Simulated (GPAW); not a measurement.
# Eigenchannels: Sb chain with a Pd atom on top of one atom

The transmission of a Sb chain with a Pd atom on top of one atom is taken apart here into eigenchannels, independent ways through the junction (PBE in GPAW, DZP basis). They are numbered by size at each energy, so that one number can stand for different waves at different energies. The atoms stand where they were built, without relaxation. Spin–orbit coupling is left out. Both spins are treated alike.

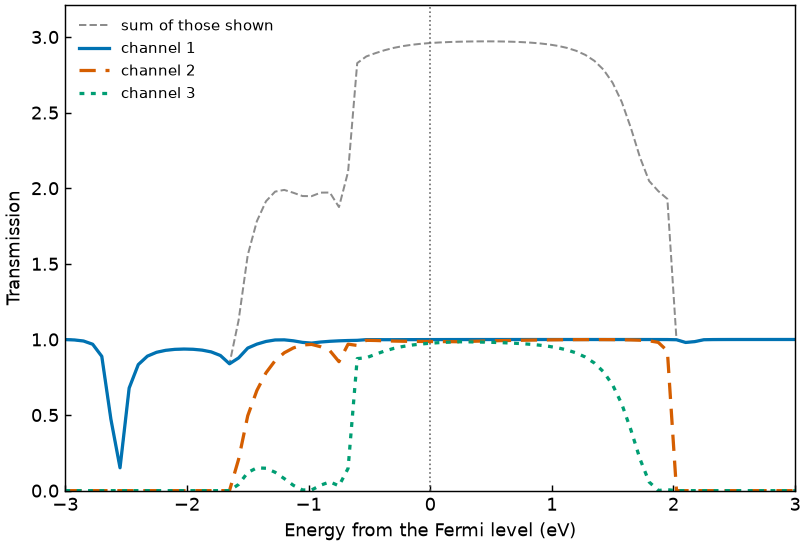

At the Fermi level channel 1, channel 2 and channel 3 pass 1.00, 0.99 and 0.97 of an electron wave for each spin. In this window channel 2 passes more than a tenth only between −1.57 and 1.95 eV. The leads are straight, evenly spaced chains, which a free chain of such atoms needn't be.

Unless a measurement is named, the values are calculated.

The run (GPAW, transmission, PBE, LCAO, Sb9Pd, 10 atoms, k-mesh 1×1×3, basis dzp, transverse mesh 1×1) took 28 s on 2 threads of Arm Neoverse V2, shared host.
